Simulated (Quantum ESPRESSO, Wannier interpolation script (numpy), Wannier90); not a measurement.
# Hall response of films of growing thickness, starting from Ru, part 2 of 2

Aim: see how the sheet conductances change as layers are added, starting from Ru.

Quantum ESPRESSO and Wannier90; PBE, plane waves, spinors with spin–orbit coupling; Wannier interpolation.

So far. Step 6 (Berry-phase sums): On the meshes from coarse to fine the spin Hall component z:xy at 300 K reads 1.039, 1.126 and 1.139 (hbar/e) e²/h. The last step changes it by about 1 %, so at the Fermi energy the sum has settled for this model. Step 7 (Self-consistent run, Quantum ESPRESSO): The run, held to time reversal, converged; its Fermi energy lies at 3.78 eV on this program's zero.

## (9) Berry-phase sums

Level of this step: Wannier interpolation of PBE plane-wave DFT on spinors with spin-orbit coupling, PseudoDojo norm-conserving fully relativistic potentials; rigid bands, intrinsic parts (Wannier interpolation script (numpy)).

The same sums are made on Wannier90's model.

File berry.in:

```
seed = w
model = wannier90
reduce_mesh = true
fermi_energy = 3.77537
temperature = 300
threads = 8
electrons = 16
meshes = 70 70 1  150 150 1  225 225 1
outer_window = -2.78 48.53
frozen_window = -2.78 5.78
broadening = 0.05
```

Command:

```console
> python berry.py berry.in
```

The log of the run:

```text
Wannier interpolation of Berry-phase quantities

 bands 160, functions 36, k-points 25 (5 5 1), neighbours 8
 states in the outer window: 134 to 158; frozen: 20 to 26
 subspace: Omega_I = 28.9963 A^2 [...]; least singular value of the projections 1.01e-01; [...]; share on the trial orbitals 0.9902
 total spread 48.9313 A^2
   n      centre (A)                     spread (A^2)
   1    0.0000    0.0000    6.0252     2.0246
   2    0.0000    0.0000    6.0252     2.0246
   3    0.0000    0.0000    5.6393     2.0134
   4    0.0000    0.0000    5.6393     2.0134
   5    0.0000    0.0147    5.8590     2.0333
   6    0.0000    0.0147    5.8590     2.0333
[...]
sums are averaged over 24 operations of the point group (12 with time reversal)
 Fermi level of the model for 16 electrons at 300 K: 3.8632 eV (+88 meV from the typed one)
 model ready after 3 s

 anomalous Hall conductivity at the Fermi level (S/cm)
   mesh            T = 0: yz          zx          xy    |  T: yz          zx          xy       seconds   points summed
   70   70    1          0.0         0.0         0.0  |         0.0         0.0         0.0       1.8      4900
  150  150    1          0.0         0.0         0.0  |         0.0         0.0         0.0       0.9      2275
  225  225    1          0.0         0.0         0.0  |         0.0         0.0         0.0       1.7      4800
 mesh 70 70 1: spin Hall z:xy x:yz y:zx    -148.1     -11.0      24.1; orbital    3058.9    -119.9    1601.8; Nernst   0.000   0.000   0.000
 mesh 150 150 1: spin Hall z:xy x:yz y:zx    -177.2     -11.0      26.0; orbital    3064.4    -120.1    1642.4; Nernst   0.000   0.000   0.000
 mesh 225 225 1: spin Hall z:xy x:yz y:zx    -178.1     -11.0      26.1; orbital    3064.1    -120.1    1642.2; Nernst   0.000   0.000   0.000
 largest part removed by the averaging on the shifted mesh 70 70 1 (noise of model and mesh): ahc 1, shc 4, ohc 29

 at the Fermi level, T = 300 K: states below 16.000, density of states 4.208 /eV a cell
[...]
plasma energies xx yy zz (eV):    4.730    4.730    0.000
[...]
spin Hall conductivity ((hbar/e) S/cm); rows current, columns field
   x       -20.8        0.0        0.0
             0.0       20.8      -11.0
             0.0      -26.1        0.0
   y         0.0       20.8       11.0
            20.8        0.0        0.0
            26.1        0.0        0.0
   z         0.0     -178.1        0.0
           178.1        0.0        0.0
             0.0        0.0        0.0
 orbital (atom-centred) Hall conductivity ((hbar/e) S/cm); rows current, columns field
   x      -380.4        0.0        0.0
             0.0      380.4     -120.1
             0.0    -1642.2        0.0
   y         0.0      380.4      120.1
           380.4        0.0        0.0
          1642.2        0.0        0.0
   z         0.0     3064.1        0.0
         -3064.1        0.0        0.0
             0.0        0.0        0.0
[...]
done after 7 s
```

Run time: 7.9 s. Hardware: 8 threads of Arm Neoverse V1, shared host; peak memory 0.43 GiB; 40 s of CPU time.

Counting electrons on the dense mesh moves the Fermi energy by +88 meV from the typed one; the mesh and smearing of the self-consistent run and the miss of the model all enter. All sums of the script use the moved value.

The model follows the run's bands within 1.5 eV of the Fermi energy to 22 meV r.m.s. and 105 meV at worst, inside the 50 and 400 meV that were set as limits.

On the meshes from coarse to fine the spin Hall component z:xy at 300 K reads -0.542, -0.649 and -0.652 (hbar/e) e²/h. The last step changes it by under 1 %.

## (10) The other members

The remaining members follow the same steps, on meshes that follow the cell. Their meshes and the values on the three meshes of the zone sum are listed; a run whose values don't stand shows the reason.

| run | SCF mesh | Wannier mesh | finest sum | spin Hall value on the three meshes |
| --- | --- | --- | --- | --- |
| 3 layers of Ru | 7×7×1 | 5×5×1 | 225×225×1 | 0.652, 0.660, 0.658 |
| 4 layers of Ru | 7×7×1 | 5×5×1 | 170×170×1 | 0.062, -0.245, -0.219 |
| 5 layers of Ru | 7×7×1 | 5×5×1 | 170×170×1 | 0.831, 0.850, 0.847 |

## (11) Side by side

| run | spin Hall conductance ((hbar/e) e²/h) | miss along the path near the Fermi energy, r.m.s. (eV) |
| --- | --- | --- |
| 1 layer of Ru | 1.14 | 0.0341 |
| 2 layers of Ru | -0.652 | 0.0215 |
| 3 layers of Ru | 0.658 | 0.0316 |
| 4 layers of Ru | -0.219 | 0.0233 |
| 5 layers of Ru | 0.847 | 0.0191 |

The runs together. Spin Hall conductivity against shift of the Fermi energy, zero at the neutral filling; values in (hbar/e) e²/h:

| shift of the Fermi energy (eV) | 1 layer of Ru | 2 layers of Ru | 3 layers of Ru | 4 layers of Ru | 5 layers of Ru |
| --- | --- | --- | --- | --- | --- |
| -1.5 | -1.72 | -0.254 | -0.449 | 1.28 | 4.96 |
| -1.0 | -0.201 | -0.447 | -0.473 | 1.16 | 0.399 |
| -0.5 | -0.23 | -0.058 | 0.17 | 0.965 | 0.359 |
| 0.0 | 1.14 | -0.652 | 0.658 | -0.219 | 0.847 |
| 0.5 | 0.737 | 0.607 | 0.966 | 1.63 | 0.711 |
| 1.0 | 0.35 | 1.80 | 1.40 | 1.07 | 0.12 |
| 1.5 | 0.755 | 1.15 | 1.66 | 2.29 | 3.12 |

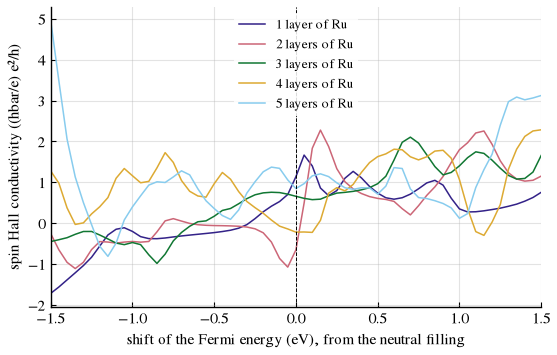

Spin Hall conductivity against shift of the Fermi energy.

## (12) What came out

| Quantity | Value |
| --- | --- |
| spin Hall conductance z:xy, 1 layer of Ru | 1.14 (hbar/e) e²/h |
| spin Hall conductance z:xy, 2 layers of Ru | -0.652 (hbar/e) e²/h |
| spin Hall conductance z:xy, 3 layers of Ru | 0.658 (hbar/e) e²/h |
| spin Hall conductance z:xy, 4 layers of Ru | -0.219 (hbar/e) e²/h, in doubt |
| spin Hall conductance z:xy, 5 layers of Ru | 0.847 (hbar/e) e²/h |

Along the series the spin Hall conductance reads 1.14, -0.652, 0.658, -0.219? and 0.847 (hbar/e) e²/h (? marks a value in doubt); its largest size is found for 1 layer of Ru, and it changes sign. The cells are built from the volumes of the elements and weren't relaxed. In doubt for 4 layers of Ru: the spin Hall value (not converged in the mesh; on the coarsest mesh the averaging over the point group removed a part that isn't small against it). Only the intrinsic part is computed; wherever there are carriers, scattering adds side-jump and skew parts of either sign. The atoms were not relaxed.

[Logs and program files are shortened in this print: banners, set-up blocks, solver, clock and traceback lines can be left out without a mark of their own.]

[Logs are printed without paths, hosts, clocks, repeated set-up lines and the standing remarks that a program may print on its own settings, such as how far it seeks lower states.]

[Hosts, paths, dates, database ids (printed as entryN), source tags and the programs' standing remarks are cut or masked in the printed files.]

[Where a cell is said to come from a database of computed structures, the database is the Materials Project.]

[Lattice constants of own cells that a recipe calls measured were typed without a cited source.]

[This study's Quantum ESPRESSO runs used version 7.5.]
